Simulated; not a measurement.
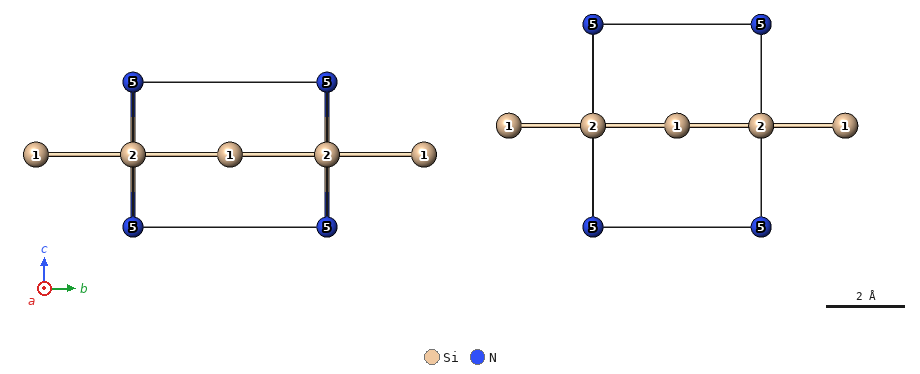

Two geometries of crystalline Si2N3 (a generated structure, set up in Pmmm) (coarse preliminary run), drawn at one scale. One is the start of a relaxation, the other its converged end. Style: ball-and-stick. Shown: the cell of the calculation, along the a axis.

Method: DFT PBE, scalar-relativistic, plane waves, PAW. (plane-wave cutoff 420 eV; k-point mesh 6 × 4 × 4; occupations gaussian; smearing width 0.1 eV; collinear spin; cell and atoms relaxed; force threshold 0.04 eV/Å; at most 70 steps)

**Which of the two is the end point?**

The left one is the relaxed one. Over 10 accepted moves (13 points after the start) the energy falls by 548 meV per atom. All forces vanish by symmetry, so only the cell relaxes. Pressure: −5.36 GPa at the start and 0.05 GPa at the end. The line search rejected the trial step at point 7 of the run. At 2 points the geometry stayed and the basis and grid were re-selected for the new cell (energy shift of 6.4 meV per atom at most each time). No atom moves by more than 0.005 Å relative to the cell. Cell: a 3.551 → 3.463 Å (−2.5 %), b 4.368 → 5.038 Å (+15.3 %), c 5.266 → 3.765 Å (−28.5 %). Volume −19.6 %. Some distances before and after: N–N 2.633 → 1.882 Å, N–Si 2.633 → 1.882 Å, Si–Si 2.184 → 2.519 Å, N–Si 1.775 → 1.732 Å. New bonds form: N–Si (2.63 → 1.88 Å). The space group stays Pmmm (No. 47). The program noted that the starting moments weren't kept. The run may lie on a higher electronic state than the lowest, so the end point isn't shown to be the ground-state structure.

The PBE cell relaxation behind this (5 atoms in its input) took 2.4 min on one thread of Arm Neoverse V2, with a peak memory of 0.38 GiB. The command was `dft run input.yaml --threads 1 --pin off --max-ram 2048MiB --backend cpu --events-out ev --progress --plain --runs-dir out`. The host was shared, so the time is rough. The program was a development build.
